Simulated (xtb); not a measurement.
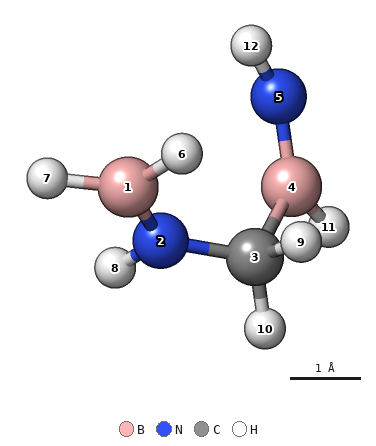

Fig. 1: The structure as given in the input (ball-and-stick view, seen at a tilt; atoms are numbered from 1 in the order of the input). Bond lengths as drawn: B–C 1.70 Å, B–H 1.17 Å, B–N 1.30 to 1.39 Å, C–H 1.09 Å, C–N 1.42 Å and H–N 1.00 to 1.01 Å.

**Run report: CH7B2N2, geometry relaxation (part 1 of 3)**

- system: CH7B2N2, multiplicity 2, SMILES BNCB[NH]
- method: GFN2-xTB (xtb 6.7.1 later snapshot)

The geometry comes from this level: GFN2-xTB.

### Input file (struc.xyz)
```
12

B     -0.79506     1.62633     0.55277
N     -0.33466     0.36894     0.91368
C      0.81644    -0.29901     0.42899
B      0.45830    -1.42743    -0.79531
N     -0.26963    -1.08488    -1.81865
H     -0.16035     2.27583    -0.18641
H     -1.79713     2.01056     1.02012
H     -0.89035    -0.21683     1.52166
H      1.50407     0.41185    -0.02377
H      1.31385    -0.85568     1.22304
H      0.93989    -2.47813    -0.61638
H     -0.78537    -0.33156    -2.21976
```

Machine: 1 thread of Arm Neoverse V2, 112 GiB of memory available, shared host.

Launched with:
```bash
xtb struc.xyz --ohess tight --gfn 2 --chrg 0 -u 1 > struc.out
```

### Log
```
* xtb version 6.7.1
   ID    Z sym.   atoms
    1    5 B      1, 4
    2    7 N      2, 5
    3    6 C      3
    4    1 H      6-12

           -------------------------------------------------
          |                Calculation Setup                |
           -------------------------------------------------

          program call               : xtb struc.xyz --ohess tight --gfn 2 --chrg 0 -u 1
          coordinate file            : struc.xyz
          omp threads                :                     1

           -------------------------------------------------
          |                 G F N 2 - x T B                 |
           -------------------------------------------------

      * Hamiltonian:
        H0-scaling (s, p, d)           1.850000    2.230000    2.230000
        zeta-weighting                 0.500000
      * Dispersion:
        s8                             2.700000
        a1                             0.520000
        a2                             5.000000
        s9                             5.000000
      * Repulsion:
        kExp                           1.500000    1.000000
        rExp                           1.000000
      * Coulomb:
        alpha                          2.000000
        third order                    shell-resolved
        anisotropic                    true
        a3                             3.000000
        a5                             4.000000
        cn-shift                       1.200000
        cn-exp                         4.000000
        max-rad                        5.000000

          ...................................................
          :                      SETUP                      :
          :.................................................:
          :  # basis functions                  27          :
          :  # atomic orbitals                  27          :
          :  # shells                           17          :
          :  # electrons                        27          :
          :  max. iterations                   250          :
          :  Hamiltonian                  GFN2-xTB          :
          :  restarted?                      false          :
          :  GBSA solvation                  false          :
          :  PC potential                    false          :
          :  electronic temp.          300.0000000     K    :
          :  accuracy                    1.0000000          :
          :  -> integral cutoff          0.2500000E+02      :
          :  -> integral neglect         0.1000000E-07      :
          :  -> SCF convergence          0.1000000E-05 Eh   :
          :  -> wf. convergence          0.1000000E-03 e    :
          :  Broyden damping             0.4000000          :
          :  net charge                          0          :
          :  unpaired electrons                  1          :
          ...................................................

 iter      E             dE          RMSdq      gap      omega  full diag
   1    -14.0257606 -0.140258E+02  0.865E+00    4.76       0.0  T
   2    -14.1552160 -0.129455E+00  0.561E+00    3.04       1.0  T
   3    -14.1099027  0.453133E-01  0.307E+00    4.87       1.0  T
   4    -14.1687843 -0.588816E-01  0.142E+00    3.88       1.0  T
   5    -14.1827208 -0.139365E-01  0.715E-01    3.98       1.0  T
   6    -14.1877249 -0.500406E-02  0.205E-01    4.12       1.0  T
   7    -14.1879866 -0.261715E-03  0.711E-02    4.05       1.0  T
   8    -14.1880202 -0.336447E-04  0.255E-02    4.05       1.1  T
   9    -14.1880228 -0.258357E-05  0.891E-03    4.05       3.2  T
  10    -14.1880229 -0.115898E-06  0.493E-03    4.05       5.9  T
  11    -14.1880231 -0.122108E-06  0.170E-03    4.05      16.9  T
  12    -14.1880231 -0.318445E-07  0.698E-04    4.05      41.3  T
  13    -14.1880231 -0.780023E-08  0.666E-05    4.05     433.4  T

   *** convergence criteria satisfied after 13 iterations ***

         #    Occupation            Energy/Eh            Energy/eV
      -------------------------------------------------------------
         1        2.0000           -0.6366591             -17.3244
       ...           ...                  ...                  ...
         8        2.0000           -0.4708998             -12.8138
         9        2.0000           -0.4477378             -12.1836
        10        2.0000           -0.4258672             -11.5884
        11        2.0000           -0.4137665             -11.2592
        12        2.0000           -0.4029560             -10.9650
        13        2.0000           -0.3908333             -10.6351
        14        1.0000           -0.3401944              -9.2572 (HOMO)
        15                         -0.1912936              -5.2054 (LUMO)
        16                         -0.1501765              -4.0865
        17                          0.0668498               1.8191
        18                          0.1075661               2.9270
        19                          0.1295334               3.5248
       ...                                ...                  ...
        27                          0.7198253              19.5874
      -------------------------------------------------------------
                  HL-Gap            0.1489008 Eh            4.0518 eV
             Fermi-level           -0.3156289 Eh           -8.5887 eV

 SCC (total)                   0 d,  0 h,  0 min,  0.004 sec
 SCC setup                      ...        0 min,  0.000 sec (  1.384%)
 Dispersion                     ...        0 min,  0.000 sec (  1.077%)
 classical contributions        ...        0 min,  0.000 sec (  0.172%)
 integral evaluation            ...        0 min,  0.000 sec ( 11.661%)
 iterations                     ...        0 min,  0.002 sec ( 57.895%)
 molecular gradient             ...        0 min,  0.001 sec ( 25.991%)
 printout                       ...        0 min,  0.000 sec (  1.550%)

         :::::::::::::::::::::::::::::::::::::::::::::::::::::
         ::                     SUMMARY                     ::
         :::::::::::::::::::::::::::::::::::::::::::::::::::::
         :: total energy             -13.994058059738 Eh    ::
         :: gradient norm              0.000547713382 Eh/a0 ::
         :: HOMO-LUMO gap              4.051796384538 eV    ::
         ::.................................................::
         :: SCC energy               -14.188015431832 Eh    ::
         :: -> isotropic ES            0.056876307429 Eh    ::
         :: -> anisotropic ES          0.008601118820 Eh    ::
         :: -> anisotropic XC          0.010366071121 Eh    ::
         :: -> dispersion             -0.005839026541 Eh    ::
         :: repulsion energy           0.193957372093 Eh    ::
         :: add. restraining           0.000000000000 Eh    ::
         :: total charge              -0.000000000000 e     ::
         :::::::::::::::::::::::::::::::::::::::::::::::::::::

      -----------------------------------------------------------
     |                   =====================                   |
     |                        A N C O P T                        |
     |                   =====================                   |
     |               Approximate Normal Coordinate               |
     |                Rational Function Optimizer                |
      -----------------------------------------------------------

          ...................................................
          :                      SETUP                      :
          :.................................................:
          :   optimization level             tight          :
          :   max. optcycles                   200          :
          :   ANC micro-cycles                  20          :
          :   degrees of freedom                30          :
          :.................................................:
          :   RF solver                   davidson          :
          :   write xtbopt.log                true          :
          :   linear?                        false          :
          :   energy convergence         0.1000000E-05 Eh   :
          :   grad. convergence          0.8000000E-03 Eh/α :
          :   maximum RF displ.          1.0000000          :
          :   Hlow (freq-cutoff)         0.1000000E-01      :
          :   Hmax (freq-cutoff)         5.0000000          :
          :   S6 in model hess.         20.0000000          :
          ...................................................

generating ANC from exact Hessian ...
Using Lindh-Hessian (1995)
 Shifting diagonal of input Hessian by    7.4979498506842525E-003
 Lowest  eigenvalues of input Hessian
    0.000000    0.000000    0.000000    0.000000    0.000000    0.000000
    0.010000    0.010305    0.012091    0.020205    0.024754    0.030172
    0.041057    0.043452    0.050271    0.059005    0.074072    0.083971
 Highest eigenvalues
    0.985892    0.997779    1.142417    1.566491    1.804068    1.940538

........................................................................
.............................. CYCLE    1 ..............................
........................................................................

 iter      E             dE          RMSdq      gap      omega  full diag
   1    -14.1880231 -0.141880E+02  0.189E-05    4.05       0.0  T
   2    -14.1880231  0.607514E-12  0.156E-05    4.05    1849.3  T
   3    -14.1880231 -0.212985E-11  0.806E-06    4.05    3582.0  T
     SCC iter.                  ...        0 min,  0.001 sec
     gradient                   ...        0 min,  0.001 sec
 * total energy  :   -13.9940581 Eh     change       -0.4824230E-10 Eh
   gradient norm :     0.0005479 Eh/α   predicted     0.0000000E+00 (-100.00%)
   displ. norm   :     0.0127690 α      lambda       -0.1294290E-05
   maximum displ.:     0.0122177 α      in ANC's #1, #5, #9, ...

   *** GEOMETRY OPTIMIZATION CONVERGED AFTER 1 ITERATIONS ***

------------------------------------------------------------------------
 total energy gain   :        -0.0000000 Eh       -0.0000 kcal/mol
 total RMSD          :         0.0000000 a0        0.0000 Å
 total power (kW/mol):        -0.0000001 (step)   -0.0000 (real)
------------------------------------------------------------------------

 ANCopt (total)                0 d,  0 h,  0 min,  0.003 sec
 optimizer setup                ...        0 min,  0.000 sec (  1.493%)
 model hessian                  ...        0 min,  0.001 sec ( 24.779%)
 ANC generation                 ...        0 min,  0.000 sec (  5.125%)
 coordinate transformation      ...        0 min,  0.000 sec (  0.281%)
 single point calculation       ...        0 min,  0.002 sec ( 62.187%)
 optimization log               ...        0 min,  0.000 sec (  1.527%)
 hessian update                 ...        0 min,  0.000 sec (  0.021%)
 rational function              ...        0 min,  0.000 sec (  3.145%)

================
 final structure:
================
12
 xtb: 6.7.1
B           -0.79506000000000        1.62633000000000        0.55277000000000
N           -0.33466000000000        0.36894000000000        0.91368000000000
C            0.81644000000000       -0.29901000000000        0.42899000000000
B            0.45830000000000       -1.42743000000000       -0.79531000000000
N           -0.26963000000000       -1.08488000000000       -1.81865000000000
H           -0.16035000000000        2.27583000000000       -0.18641000000000
H           -1.79713000000000        2.01056000000000        1.02012000000000
H           -0.89035000000000       -0.21683000000000        1.52166000000000
H            1.50407000000000        0.41185000000000       -0.02377000000000
H            1.31385000000000       -0.85568000000000        1.22304000000000
H            0.93989000000000       -2.47813000000000       -0.61638000000000
H           -0.78537000000000       -0.33156000000000       -2.21976000000000

 Bond Distances (Angstroems)
 ---------------------------
B1-N2=1.3868         B1-H6=1.1709         B1-H7=1.1706         N2-B1=1.3868         N2-C3=1.4164         N2-H8=1.0107
C3-N2=1.4164         C3-B4=1.7031         C3-H9=1.0877         C3-H10=1.0899        B4-C3=1.7031         B4-N5=1.3017
B4-H11=1.1696        N5-B4=1.3017         N5-H12=0.9972        H6-B1=1.1709         H7-B1=1.1706         H8-N2=1.0107
H9-C3=1.0877         H10-C3=1.0899        H11-B4=1.1696        H12-N5=0.9972
 B  H  Rav=1.1704 sigma=0.0006  Rmin=1.1696  Rmax=1.1709     3
 C  H  Rav=1.0888 sigma=0.0011  Rmin=1.0877  Rmax=1.0899     2
 C  B  Rav=1.7031 sigma=0.0000  Rmin=1.7031  Rmax=1.7031     1
 N  H  Rav=1.0040 sigma=0.0068  Rmin=0.9972  Rmax=1.0107     2
 N  B  Rav=1.3443 sigma=0.0426  Rmin=1.3017  Rmax=1.3868     2
 N  C  Rav=1.4164 sigma=0.0000  Rmin=1.4164  Rmax=1.4164     1

 selected bond angles (degree)
 --------------------
H6-B1-N2=119.16                H7-B1-N2=118.55                H7-B1-H6=122.28                C3-N2-B1=127.47
H8-N2-B1=119.97                H8-N2-C3=112.29                B4-C3-N2=112.80                H9-C3-N2=110.37
H9-C3-B4=105.47                H10-C3-N2=111.25               H10-C3-B4=106.34               H10-C3-H9=110.40
N5-B4-C3=120.56                H11-B4-C3=113.49               H11-B4-N5=125.94               H12-N5-B4=143.54

 selected dihedral angles (degree)
 ---------------------------------
C3-N2-B1-H6=355.97            C3-N2-B1-H7=177.35            H8-N2-B1-H6=182.43            H8-N2-B1-H7=  3.81
B4-C3-N2-B1=261.51            B4-C3-N2-H8= 75.45            H9-C3-N2-B1= 19.20            H9-C3-N2-H8=193.15
H10-C3-N2-B1=142.10           H10-C3-N2-H8=316.05           N5-B4-C3-N2= 50.35            N5-B4-C3-H9=289.81
N5-B4-C3-H10=172.55           H11-B4-C3-N2=229.29           H11-B4-C3-H9=108.75           H11-B4-C3-H10=351.49
H12-N5-B4-C3=358.08           H12-N5-B4-H11=179.28
           -------------------------------------------------
          |                Final Singlepoint                |
           -------------------------------------------------

          ...................................................
          :                      SETUP                      :
          :.................................................:
          :  # basis functions                  27          :
          :  # atomic orbitals                  27          :
          :  # shells                           17          :
          :  # electrons                        27          :
          :  max. iterations                   250          :
          :  Hamiltonian                  GFN2-xTB          :
          :  restarted?                      false          :
          :  GBSA solvation                  false          :
          :  PC potential                    false          :
          :  electronic temp.          300.0000000     K    :
          :  accuracy                    1.0000000          :
          :  -> integral cutoff          0.2500000E+02      :
          :  -> integral neglect         0.1000000E-07      :
          :  -> SCF convergence          0.1000000E-05 Eh   :
          :  -> wf. convergence          0.1000000E-03 e    :
          :  Broyden damping             0.4000000          :
          :  net charge                          0          :
          :  unpaired electrons                  1          :
          ...................................................

 iter      E             dE          RMSdq      gap      omega  full diag
   1    -14.1880231 -0.141880E+02  0.295E-06    4.05       0.0  T
   2    -14.1880231 -0.710543E-14  0.213E-06    4.05   13541.6  T
   3    -14.1880231 -0.284217E-13  0.113E-06    4.05   25497.4  T

   *** convergence criteria satisfied after 3 iterations ***
```

Run time: the xtb run behind this (12 atoms in its input) needed 0.18 s (wall time) on one thread of Arm Neoverse V2. The machine was shared with other jobs, which can slow a run.
